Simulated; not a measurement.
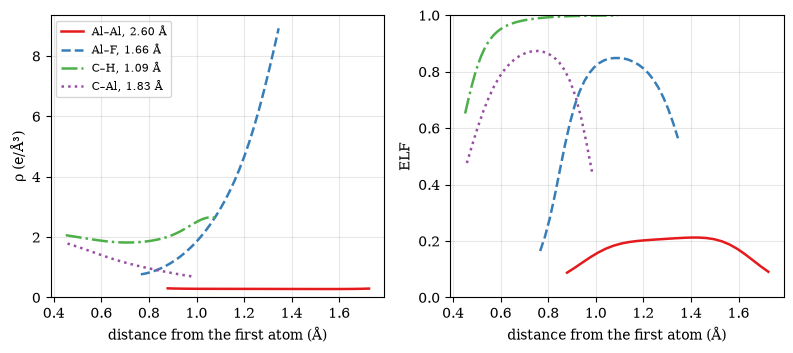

The picture shows: CHAl2F2 (doublet). Electron density and electron localisation function along straight lines between neighbouring atoms. The curves leave out the atomic cores.

Geometry: r2SCAN-D4/def2-SVP.

Theory: isolated molecule in a Gaussian basis; Kohn-Sham density functional theory, functional PBE0.

Input file:

```
crystal:
  periodic: [false, false, false]
  atoms:
    - {symbol: C, position_ang: [-1.902160, -0.506667, 0.603882]}
    - {symbol: Al, position_ang: [-1.902267, -0.322725, 2.425408]}
    - {symbol: Al, position_ang: [-1.163457, 1.194780, 0.442348]}
    - {symbol: F, position_ang: [-2.177096, -0.804561, 3.985475]}
    - {symbol: F, position_ang: [-1.183719, 1.344166, 2.378766]}
    - {symbol: H, position_ang: [-2.192803, -1.257556, -0.133343]}
basis:
  gaussian:
    orbitals: def2-TZVPD
magnetization:
  spin_polarized: true
  initial_magnetization: 1
hamiltonian:
  xc: pbe0
output: {forces: true, orbitals: {seedname: orbitals}}
```

Run with:

```sh
dft run input.yaml --threads 1 --pin off --max-ram 2610MiB --events-out events.jsonl --progress --plain --runs-dir runs
```

**Compare the contacts.**

Al–Al (2.60 Å): ρ is about 0.28 e/Å³ halfway; the ELF is about 0.20 at the midpoint.
Al–F (1.66 Å): ρ at the midpoint is about 0.89 e/Å³; the ELF peaks at about 0.85 in the valence shell of F, 0.6 Å from its nucleus, and is about 0.35 at the midpoint.
C–H (1.09 Å): ρ is about 1.9 e/Å³ halfway; the ELF climbs to about 1 towards the hydrogen, as it does in any bond to H; a covalent bond by its length.
C–Al (1.83 Å): ρ is about 0.78 e/Å³ halfway; the ELF peaks at about 0.85 in the valence shell of C, 0.8 Å from its nucleus, and is about 0.70 at the midpoint.

Cost: the run behind this (6 atoms in its input) took 61 s (wall time) on one thread of AMD EPYC (Zen 3). The host was shared, and the program was a development build.
